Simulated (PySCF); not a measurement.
**Run report: CH6GeNP, geometry relaxation**

System: CH6GeNP, SMILES C=[N][GeH2][PH2].
Method: PBE0-D3(BJ)/def2-SVP geometry optimisation, gas phase (PySCF 2.14.0).

It belongs to a series of runs on one base structure; here: H on Ge replaced by N=CH2.

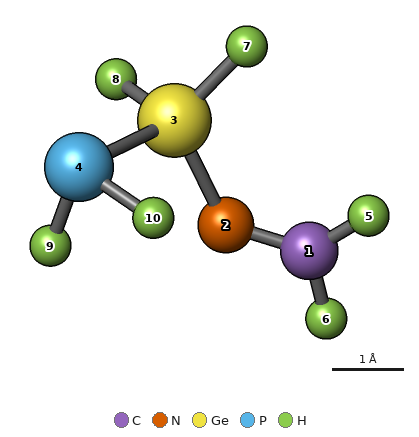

The structure as given in the input (ball-and-stick view, seen at a tilt; atoms are numbered from 1 in the order of the input). Sticks mark near contacts. Bond lengths as drawn: C–H 1.07 to 1.13 Å, C–N 1.24 Å, Ge–H 1.49 to 1.53 Å, Ge–N 1.83 Å, Ge–P 2.35 Å and H–P 1.40 Å.

### Input
```
{"job": {"xc": "PBE0", "basis": "def2-SVP", "d3": "d3bj", "grid": 1, "shake": 0.01, "kind": "geom"}, "charge": 0, "multiplicity": 1}
C     -1.582930     0.589660     0.967990
N     -1.009620     0.395600    -0.115170
Ge     0.206080    -0.908120    -0.537850
P      2.316650     0.074410    -0.848700
H     -1.509140     0.010140     1.865240
H     -2.289600     1.465700     1.025730
H      0.266420    -2.059090     0.471150
H     -0.307630    -1.450170    -1.823320
H      1.704680     1.180440    -1.439090
H      2.255520     0.680500     0.412960
```

The first line tells a small driver script what to run in PySCF; the rest is the geometry in Å.

Run as:
```bash
OMP_NUM_THREADS=1 python <driver script> task.json out
```

### Log
```
step   0  E = -2513.85276335  max force = 0.032334
step   1  E = -2513.85807985  max force = 0.007938
step   2  E = -2513.85866195  max force = 0.003906
step   3  E = -2513.85878004  max force = 0.002247
step   4  E = -2513.85882869  max force = 0.001241
step   5  E = -2513.85883652  max force = 0.001958
step   6  E = -2513.85885666  max force = 0.000615
step   7  E = -2513.85885960  max force = 0.000141
optimisation converged
```

### Trajectory as extended XYZ (Å, eV, eV/Å), 8 frames, from step=0 to step=7
```
10
Properties=species:S:1:pos:R:3:forces:R:3 step=0 energy=-68405.41794
C    -1.5829    0.5897    0.9680   -1.3987   1.6627  -0.0382
N    -1.0096    0.3956   -0.1152    0.6665   0.1289  -1.2124
Ge    0.2061   -0.9081   -0.5379    0.6491   0.0831   0.3800
P     2.3167    0.0744   -0.8487   -0.1231  -0.8889  -0.1130
H    -1.5091    0.0101    1.8652    0.2365  -0.8732   1.1762
H    -2.2896    1.4657    1.0257    0.2778  -0.4378   0.2091
H     0.2664   -2.0591    0.4712    0.0910  -0.1560   0.3346
H    -0.3076   -1.4502   -1.8233   -0.2050  -0.3525  -0.9201
H     1.7047    1.1804   -1.4391   -0.2650   0.6188  -0.4525
H     2.2555    0.6805    0.4130    0.0710   0.2149   0.6362
10
Properties=species:S:1:pos:R:3:forces:R:3 step=1 energy=-68405.56261
C    -1.5854    0.9247    0.9923    0.2916  -0.2891   0.4082
N    -1.0272    0.7869   -0.1309    0.0021  -0.1209  -0.1025
Ge    0.1448   -0.6237   -0.5190   -0.1861   0.0215  -0.0881
P     2.2469    0.3352   -0.7770   -0.1218   0.1254   0.0919
H    -1.4739    0.2290    1.8679   -0.0410   0.1122  -0.3004
H    -2.2118    1.8079    1.2070   -0.1167   0.0696  -0.1141
H     0.1667   -1.6932    0.6158   -0.0201   0.1089  -0.1228
H    -0.3156   -1.2413   -1.8730    0.0860   0.1357   0.3253
H     1.6598    1.4877   -1.3999    0.0877  -0.0970   0.0387
H     2.1895    0.9271    0.5314    0.0183  -0.0663  -0.1363
10
Properties=species:S:1:pos:R:3:forces:R:3 step=2 energy=-68405.57845
C    -1.5770    0.9192    1.0008   -0.1889  -0.2009   0.1170
N    -1.0268    0.8028   -0.1277    0.0266   0.0470  -0.0925
Ge    0.1394   -0.5986   -0.5090    0.0417   0.0779  -0.0239
P     2.2540    0.3220   -0.7810   -0.0269  -0.0202   0.0206
H    -1.4686    0.1984    1.8449    0.0414   0.0790  -0.0261
H    -2.2637    1.7644    1.2012    0.0721   0.0386   0.0000
H     0.1482   -1.6558    0.6228    0.0000  -0.0028   0.0171
H    -0.3291   -1.2150   -1.8361   -0.0004  -0.0054   0.0044
H     1.7027    1.4779   -1.4164    0.0221  -0.0090  -0.0084
H     2.2148    0.9249    0.5152    0.0124  -0.0043  -0.0081
10
Properties=species:S:1:pos:R:3:forces:R:3 step=3 energy=-68405.58166
C    -1.5957    0.8992    0.9985   -0.0284   0.1156   0.0495
N    -1.0417    0.8033   -0.1312   -0.0206   0.0217  -0.0241
Ge    0.1371   -0.5850   -0.5087    0.0600   0.0339  -0.0006
P     2.2586    0.3179   -0.7779   -0.0112  -0.0570   0.0026
H    -1.4680    0.1884    1.8437    0.0063  -0.0476   0.0067
H    -2.2645    1.7563    1.2101   -0.0148  -0.0399   0.0013
H     0.1410   -1.6369    0.6259    0.0127  -0.0241   0.0386
H    -0.3270   -1.2078   -1.8287   -0.0142  -0.0414  -0.0803
H     1.7300    1.4737   -1.4282    0.0024   0.0213  -0.0202
H     2.2239    0.9312    0.5113    0.0079   0.0176   0.0266
10
Properties=species:S:1:pos:R:3:forces:R:3 step=4 energy=-68405.58299
C    -1.6053    0.8976    1.0006    0.0638  -0.0039  -0.0119
N    -1.0491    0.8119   -0.1300   -0.0438   0.0437  -0.0132
Ge    0.1355   -0.5747   -0.5087    0.0159   0.0134   0.0016
P     2.2634    0.3113   -0.7751   -0.0065  -0.0293   0.0056
H    -1.4634    0.1763    1.8344   -0.0339  -0.0128   0.0446
H    -2.2853    1.7428    1.2213   -0.0059  -0.0209  -0.0103
H     0.1381   -1.6240    0.6317    0.0070  -0.0025   0.0085
H    -0.3258   -1.2049   -1.8305   -0.0018  -0.0076  -0.0232
H     1.7526    1.4683   -1.4388    0.0041   0.0100  -0.0108
H     2.2331    0.9357    0.5098    0.0011   0.0100   0.0091
10
Properties=species:S:1:pos:R:3:forces:R:3 step=5 energy=-68405.58320
C    -1.6150    0.8895    1.0079   -0.0225  -0.0001  -0.1007
N    -1.0563    0.8235   -0.1241    0.0031  -0.0371   0.0707
Ge    0.1357   -0.5592   -0.5101   -0.0270  -0.0297   0.0085
P     2.2722    0.3028   -0.7737    0.0027   0.0154   0.0103
H    -1.4826    0.1625    1.8396    0.0346  -0.0184  -0.0144
H    -2.3119    1.7199    1.2260   -0.0028   0.0309   0.0224
H     0.1386   -1.6071    0.6354    0.0016   0.0171  -0.0312
H    -0.3232   -1.1957   -1.8352    0.0112   0.0334   0.0463
H     1.7876    1.4614   -1.4561    0.0057  -0.0096   0.0040
H     2.2487    0.9427    0.5049   -0.0067  -0.0020  -0.0160
10
Properties=species:S:1:pos:R:3:forces:R:3 step=6 energy=-68405.58375
C    -1.6168    0.8877    1.0048    0.0013  -0.0080  -0.0316
N    -1.0563    0.8231   -0.1255    0.0041   0.0014   0.0196
Ge    0.1357   -0.5589   -0.5082   -0.0085  -0.0101  -0.0013
P     2.2721    0.3039   -0.7707    0.0021   0.0034   0.0083
H    -1.4812    0.1550    1.8311    0.0015  -0.0005   0.0072
H    -2.3081    1.7218    1.2301   -0.0023   0.0025   0.0050
H     0.1372   -1.6062    0.6355    0.0016   0.0016  -0.0068
H    -0.3219   -1.1932   -1.8315    0.0017   0.0097   0.0045
H     1.7883    1.4603   -1.4565    0.0016  -0.0036  -0.0012
H     2.2448    0.9468    0.5056   -0.0031   0.0037  -0.0038
10
Properties=species:S:1:pos:R:3:forces:R:3 step=7 energy=-68405.58383
C    -1.6188    0.8850    1.0039    0.0042  -0.0006  -0.0009
N    -1.0556    0.8237   -0.1249    0.0012   0.0001   0.0020
Ge    0.1366   -0.5578   -0.5082    0.0004  -0.0006  -0.0008
P     2.2736    0.3047   -0.7664    0.0036   0.0002   0.0072
H    -1.4824    0.1513    1.8295   -0.0057   0.0003   0.0017
H    -2.3111    1.7181    1.2308   -0.0003  -0.0028  -0.0003
H     0.1364   -1.6065    0.6335    0.0007  -0.0031  -0.0015
H    -0.3190   -1.1889   -1.8330   -0.0014   0.0039  -0.0043
H     1.7924    1.4587   -1.4578   -0.0002  -0.0016  -0.0028
H     2.2417    0.9521    0.5074   -0.0025   0.0044  -0.0003
```

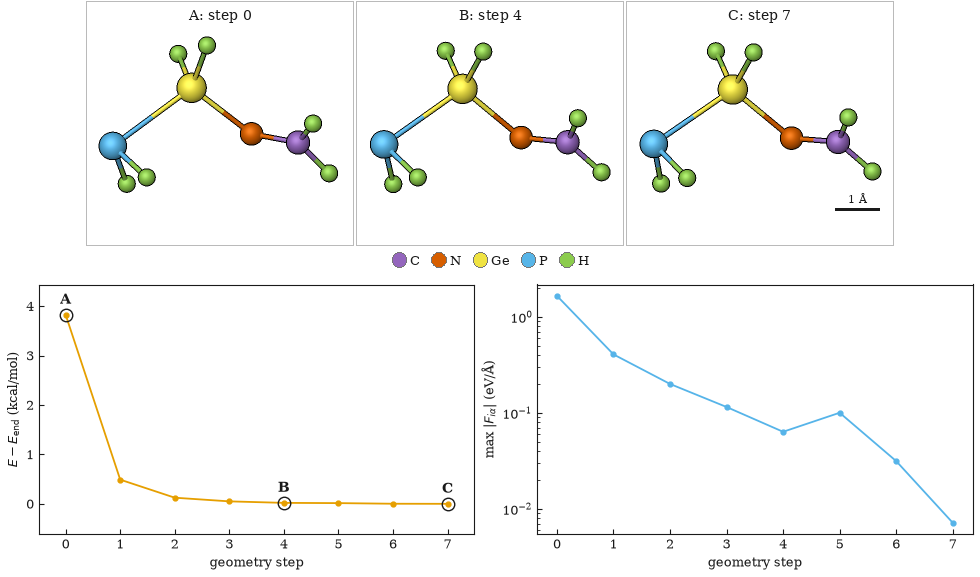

Frames of the relaxation (ball-and-stick view, seen at a tilt) above the curves, on which the letters mark them (steps are counted from 0).

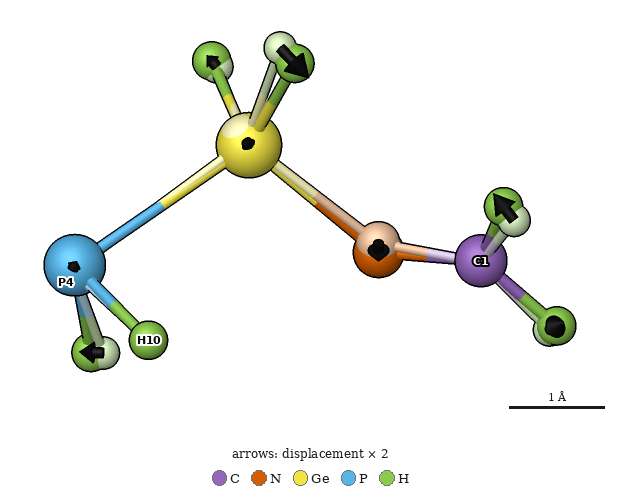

Start (faint) and end (solid) with the displacements as black arrows, magnified 2 times (ball-and-stick view, seen at a tilt). The two geometries are laid on each other by the best rigid fit. After 7 geometry steps the energy has fallen by 3.83 kcal/mol. The largest force component goes from 1.7 to 0.0072 eV/Å. H7 moves most after the best rigid fit: 0.23 Å. Largest moves by element: H 0.23 Å, N 0.14 Å, Ge 0.06 Å, P 0.06 Å, C 0.03 Å. Among the contacts that change: Ge3–H8 1.487 → 1.537 Å, C1–H5 1.071 → 1.113 Å, N2–Ge3 1.832 → 1.865 Å, Ge3–P4 2.349 → 2.319 Å. Among the angles that change: C1–N2–Ge3 128.3° → 120.3°, N2–Ge3–H8 103.3° → 107.0°, N2–Ge3–H7 114.1° → 110.5°. (Atoms are counted from 1 in the order of the input.)

### Summary

```tsv
quantity	value
outcome	converged
total energy	−2513.858860 hartree
dipole moment	1.54 D
point group	C1
hardware	1 CPU thread, shared host
wall time	29 s
peak memory	0.45 GiB
```

Hardware: one thread of Arm Neoverse V2. The machine was shared with other jobs.
